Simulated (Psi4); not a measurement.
Single-point calculation of CH4ClGa (part 1 of 2)

System: CH4ClGa.
Method: TPSSh/def2-SVP, UKS, dispersion D3(BJ) (Psi4 1.11).

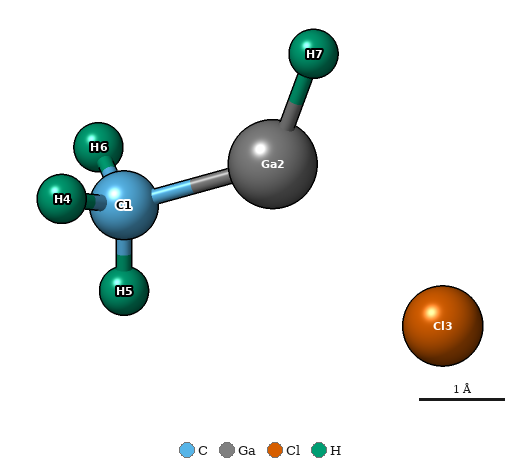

**Figure 1.** The input geometry (ball-and-stick view, seen at a tilt; atoms are numbered from 1 in the order of the input). Sticks mark near contacts. Bond lengths as drawn: C–Ga 1.95 Å, C–H 1.09 Å and Ga–H 1.56 Å.

### Summary

- outcome: converged
- total energy: −2425.161532 hartree
- dispersion energy: −0.004796 hartree
- basis functions: 84
- HOMO: −6.41 eV
- LUMO: −2.35 eV
- dipole moment: 5.49 D
- hardware: 1 thread of AMD EPYC (Zen 3), 176 GiB of memory available, shared host
- wall time: 35 s
- peak memory: 0.92 GiB

### Input (ch4clga.in)
```
memory 1600 MB

molecule {
  C
  Ga 1 R2
  Cl 2 R3 1 A3
  H 1 R4 2 A4 3 D4
  H 1 R5 4 A5 2 D5
  H 1 R6 5 A6 4 D6
  H 2 R7 1 A7 5 D7

  R2 = 1.952168
  R3 = 2.8084
  A3 = 116.17628
  R4 = 1.092651
  A4 = 110.2019
  D4 = 123.56132
  R5 = 1.089401
  A5 = 109.25241
  D5 = 122.04009
  R6 = 1.092932
  A6 = 109.07259
  D6 = -117.16064
  R7 = 1.560176
  A7 = 130.10711
  D7 = -177.63832
  units angstrom
  symmetry c1
}

set basis def2-SVP
set reference uks
set guess_mix true

set reference uhf
set stability_analysis follow
set max_attempts 5
energy("scf")
set reference uks
set stability_analysis none
set guess read
set guess_mix false

energy_value, wavefunction = energy("tpssh-d3(bj)", return_wfn=True)
print_variables()
```

Launch command:
```bash
psi4 -n 1 ch4clga.in ch4clga.out
```

### Output
```
Psi4 1.11 release

   => Loading Basis Set <=

    Name: DEF2-SVP
    Role: ORBITAL
    Keyword: BASIS

         ---------------------------------------------------------
                                   SCF
                              UHF Reference
                        1 Threads,   1525 MiB Core
         ---------------------------------------------------------

  ==> Geometry <==

    Molecular point group: c1
    Full point group: C1

    Geometry (in Angstrom), charge = 0, multiplicity = 1:

       Center              X                  Y                   Z               Mass
    ------------   -----------------  -----------------  -----------------  -----------------
         C           -0.000078401017     0.724583635431    -2.067738341089    12.000000000000
         GA          -0.000078401017     0.724583635431    -0.115570341089    68.925573500000
         CL          -0.000078401017    -1.795789873177     1.123311387369    34.968852682000
         H           -0.854566082006     1.291472766934    -2.445062768371     1.007825032230
         H           -0.044123057577    -0.292423670237    -2.455747035897     1.007825032230
         H            0.905322718654     1.210153323730    -2.440526815869     1.007825032230
         H            0.002382113722     1.917868394392     0.889523973329     1.007825032230

  Running in c1 symmetry.

  Rotational constants: A =      0.42661  B =      0.06993  C =      0.06076 [cm^-1]
  Rotational constants: A =  12789.31067  B =   2096.35865  C =   1821.43210 [MHz]
  Nuclear repulsion =  212.390710672849139

  Charge       = 0
  Multiplicity = 1
  Electrons    = 58
  Nalpha       = 29
  Nbeta        = 29

  ==> Algorithm <==

  SCF Algorithm Type is DF.
  DIIS enabled.
  MOM disabled.
  Fractional occupation disabled.
  Guess Type is SAD.
  Energy threshold   = 1.00e-06
  Density threshold  = 1.00e-06
  Integral threshold = 1.00e-12

  ==> Primary Basis <==

  Basis Set: DEF2-SVP
    Blend: DEF2-SVP
    Number of shells: 38
    Number of basis functions: 84
    Number of Cartesian functions: 89
    Spherical Harmonics?: true
    Max angular momentum: 2

   => Loading Basis Set <=

    Name: (DEF2-SVP AUX)
    Role: JKFIT
    Keyword: DF_BASIS_SCF

  ==> Integral Setup <==

  DFHelper Memory: AOs need 0.031 GiB; user supplied 1.118 GiB.
  SCF_SUBTYPE=INCORE selected. In-core MEM_DF algorithm will be used.
  Using in-core AOs.

  ==> MemDFJK: Density-Fitted J/K Matrices <==

    J tasked:                   Yes
    K tasked:                   Yes
    wK tasked:                   No
    Memory [MiB]:              1144
    Algorithm:                 Core
    Schwarz Cutoff:           1E-12
    Mask sparsity (%):       5.0170
    Fitting Condition:        1E-10

   => Auxiliary Basis Set <=

  Basis Set: (DEF2-SVP AUX)
    Blend: DEF2-UNIVERSAL-JKFIT
    Number of shells: 147
    Number of basis functions: 541
    Number of Cartesian functions: 695
    Spherical Harmonics?: true
    Max angular momentum: 5

  Minimum eigenvalue in the overlap matrix is 1.3977389871E-02.
  Reciprocal condition number of the overlap matrix is 2.6364717315E-03.
    Using symmetric orthogonalization.

  ==> Pre-Iterations <==

  SCF Guess: Superposition of Atomic Densities via on-the-fly atomic UHF (no occupation information).

   -------------------------
    Irrep   Nso     Nmo
   -------------------------
     A         84      84
   -------------------------
    Total      84      84
   -------------------------

  ==> Iterations <==

                           Total Energy        Delta E     RMS |[F,P]|

   @DF-UHF iter SAD: -2417.56496936538542   -2.41756e+03   0.00000e+00
  Mixing beta HOMO/LUMO orbitals (29,30)
   @DF-UHF iter   1: -2421.22917874600762   -3.66421e+00   2.60376e-02 DIIS/ADIIS
   @DF-UHF iter   2: -2420.25848116045745    9.70698e-01   3.66635e-02 DIIS/ADIIS
   @DF-UHF iter   3: -2421.54900442792132   -1.29052e+00   2.28864e-02 DIIS/ADIIS
   @DF-UHF iter   4: -2422.51171501989847   -9.62711e-01   1.62551e-03 DIIS/ADIIS
   @DF-UHF iter   5: -2422.52768669527586   -1.59717e-02   5.54972e-04 DIIS/ADIIS
   @DF-UHF iter   6: -2422.53003178155268   -2.34509e-03   2.37192e-04 DIIS/ADIIS
   @DF-UHF iter   7: -2422.53086647407599   -8.34693e-04   9.44791e-05 DIIS
   @DF-UHF iter   8: -2422.53107517778653   -2.08704e-04   3.22518e-05 DIIS
   @DF-UHF iter   9: -2422.53109950751605   -2.43297e-05   5.76506e-06 DIIS
   @DF-UHF iter  10: -2422.53109998526452   -4.77748e-07   1.81973e-06 DIIS
   @DF-UHF iter  11: -2422.53110002725680   -4.19923e-08   7.94065e-07 DIIS
  Energy and wave function converged.

    Wavefunction stable under totally symmetric rotations.
    Lowest totally symmetric eigenvalue: 0.079765
    Lowest UHF->UHF stability eigenvalues:
       A 0.079765

    Stability analysis over.

  ==> Post-Iterations <==

   @Spin Contamination Metric:   6.699821142E-09
   @S^2 Expected:                0.000000000E+00
   @S^2 Observed:                6.699821142E-09
   @S   Expected:                0.000000000E+00
   @S   Observed:                0.000000000E+00

    Orbital Energies [Eh]
    ---------------------

    Alpha Occupied:

       1A   -378.853196     2A   -104.706240     3A    -48.221737
       4A    -42.563500     5A    -42.561548     6A    -42.559199
       7A    -11.257429     8A    -10.463948     9A     -7.938193
      10A     -7.936646    11A     -7.936599    12A     -6.461548
      13A     -4.559853    14A     -4.554743    15A     -4.551134
      16A     -1.270327    17A     -1.269092    18A     -1.263347
      19A     -1.262204    20A     -1.260134    21A     -0.965344
      22A     -0.955385    23A     -0.598027    24A     -0.588158
      25A     -0.585664    26A     -0.461241    27A     -0.389488
      28A     -0.378768    29A     -0.376873

    Alpha Virtual:

      30A      0.025614    31A      0.060023    32A      0.110118
      33A      0.193928    34A      0.215507    35A      0.226194
      36A      0.242368    37A      0.265601    38A      0.389274
      39A      0.410407    40A      0.447082    41A      0.463639
      42A      0.490392    43A      0.542063    44A      0.584758
      45A      0.604722    46A      0.712158    47A      0.715069
      48A      0.832630    49A      0.860423    50A      0.875919
      51A      0.893808    52A      0.910079    53A      0.978495
      54A      1.063614    55A      1.129795    56A      1.130313
      57A      1.132989    58A      1.141617    59A      1.155575
      60A      1.241178    61A      1.276044    62A      1.452301
      63A      1.479644    64A      1.526943    65A      1.773087
      66A      1.796471    67A      1.833046    68A      1.958467
      69A      2.002737    70A      2.021851    71A      2.067246
      72A      2.194680    73A      2.242500    74A      2.342224
      75A      2.396836    76A      2.398913    77A      2.489988
      78A      2.640640    79A      2.674564    80A      2.728811
      81A      2.797113    82A      3.027557    83A      3.244072
      84A      3.244638

    Beta Occupied:

       1A   -378.853196     2A   -104.706240     3A    -48.221737
       4A    -42.563500     5A    -42.561548     6A    -42.559199
       7A    -11.257430     8A    -10.463947     9A     -7.938192
      10A     -7.936646    11A     -7.936599    12A     -6.461548
      13A     -4.559853    14A     -4.554743    15A     -4.551134
      16A     -1.270327    17A     -1.269092    18A     -1.263347
      19A     -1.262204    20A     -1.260134    21A     -0.965343
      22A     -0.955387    23A     -0.598027    24A     -0.588158
      25A     -0.585664    26A     -0.461243    27A     -0.389487
      28A     -0.378768    29A     -0.376873

    Beta Virtual:

      30A      0.025614    31A      0.060023    32A      0.110118
      33A      0.193929    34A      0.215506    35A      0.226193
      36A      0.242367    37A      0.265601    38A      0.389274
      39A      0.410407    40A      0.447081    41A      0.463639
      42A      0.490392    43A      0.542063    44A      0.584758
      45A      0.604722    46A      0.712159    47A      0.715070
      48A      0.832630    49A      0.860423    50A      0.875918
      51A      0.893807    52A      0.910077    53A      0.978496
      54A      1.063614    55A      1.129795    56A      1.130313
      57A      1.132990    58A      1.141618    59A      1.155576
      60A      1.241178    61A      1.276044    62A      1.452301
      63A      1.479643    64A      1.526943    65A      1.773088
      66A      1.796473    67A      1.833048    68A      1.958466
      69A      2.002737    70A      2.021851    71A      2.067247
      72A      2.194679    73A      2.242499    74A      2.342225
      75A      2.396836    76A      2.398913    77A      2.489988
      78A      2.640640    79A      2.674564    80A      2.728811
      81A      2.797113    82A      3.027556    83A      3.244071
      84A      3.244637

    Final Occupation by Irrep:
              A
    DOCC [    29 ]
    SOCC [     0 ]
    NA   [    29 ]
    NB   [    29 ]

  @DF-UHF Final Energy: -2422.53110002725680

   => Energetics <=

    Nuclear Repulsion Energy =            212.3907106728491385
    One-Electron Energy =               -3796.3446156496747790
    Two-Electron Energy =                1161.4228049495688992
    Total Energy =                      -2422.5311000272567981

  UHF NO Occupations:
  HONO-2 :   27  A 2.0000000
  HONO-1 :   28  A 2.0000000
  HONO-0 :   29  A 2.0000000
  LUNO+0 :   30  A 0.0000000
  LUNO+1 :   31  A 0.0000000
  LUNO+2 :   32  A 0.0000000
  LUNO+3 :   33  A 0.0000000

Computation Completed

Properties will be evaluated at   0.000000,   0.000000,   0.000000 [a0]

Properties computed using the SCF density matrix

 Multipole Moments:

 ------------------------------------------------------------------------------------
     Multipole            Electronic (a.u.)      Nuclear  (a.u.)        Total (a.u.)
 ------------------------------------------------------------------------------------

 L = 1.  Multiply by 2.5417464519 to convert [e a0] to [Debye]
 Dipole X            :         -0.0086932            0.0090367            0.0003435
 Dipole Y            :          1.2636837            0.7714570            2.0351407
 Dipole Z            :          4.9409660           -6.3204341           -1.3794681
 Magnitude           :                                                    2.4586033

 ------------------------------------------------------------------------------------

	total time  =          7 seconds =       0.12 minutes

   => Loading Basis Set <=

    Name: DEF2-SVP
    Role: ORBITAL
    Keyword: BASIS

   => TPSSH-D3(BJ): Empirical Dispersion <=

        s6 =       1.000000
        s8 =       2.238200
        a1 =       0.452900
        a2 =       4.655000

         ---------------------------------------------------------
                                   SCF
                              UKS Reference
                        1 Threads,   1525 MiB Core
         ---------------------------------------------------------

  ==> Geometry <==

    Molecular point group: c1
    Full point group: C1

    Geometry (in Angstrom), charge = 0, multiplicity = 1:
```
